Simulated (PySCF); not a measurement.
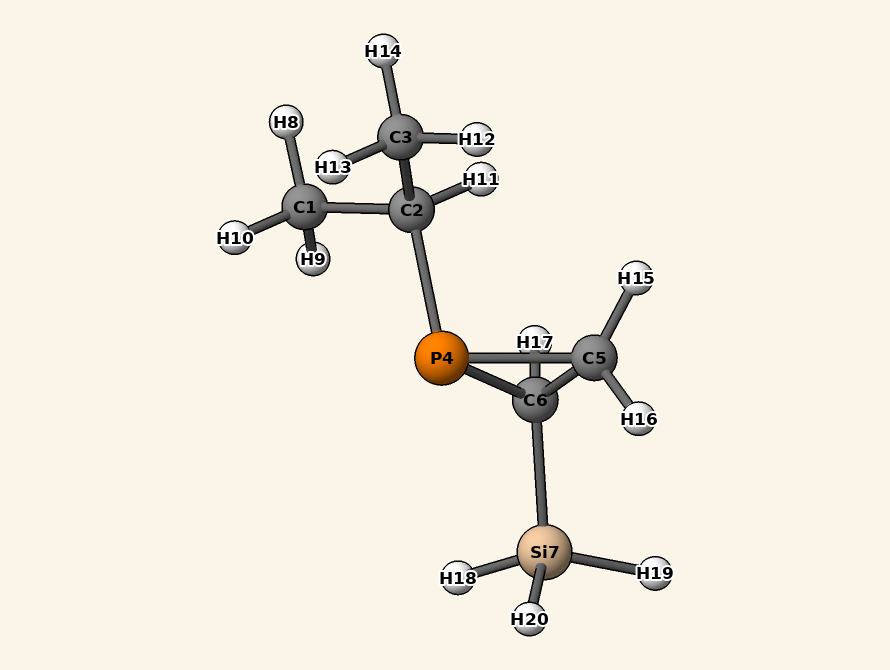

The questions are on isotropic NMR shieldings of the C atoms. The computed structure is the end point of a GFN2-xTB optimisation. No frequency run is at hand to confirm it as a minimum. Properties computed with GIAO PBE0/pcSseg-1 NMR shielding, non-relativistic, gas phase (PySCF 2.14.0).

Question: Which C atom is the most shielded (lowest chemical shift)?

Answer: C6 (184.4 ppm).

Question: Which C atom is the least shielded (highest chemical shift)?

Answer: C2 (142.1 ppm).

Question: How wide is the range of C shifts?

Answer: 42.3 ppm.

Give the isotropic NMR shieldings of the C atoms atom by atom.

```json
{"atom": "C1", "σ (ppm)": "163.0"}
{"atom": "C2", "σ (ppm)": "142.1"}
{"atom": "C3", "σ (ppm)": "163.2"}
{"atom": "C5", "σ (ppm)": "172.2"}
{"atom": "C6", "σ (ppm)": "184.4"}
```

The geometry is semi-empirical. Around P, Si such bond lengths and angles can be off by a tenth of an ångström or more and by several degrees, and values that hang on the shape move with them.

Cost: the PBE0/pcSseg-1 NMR shielding run behind this (20 atoms in its input) needed 96 s (wall time) on one thread (processor not recorded).
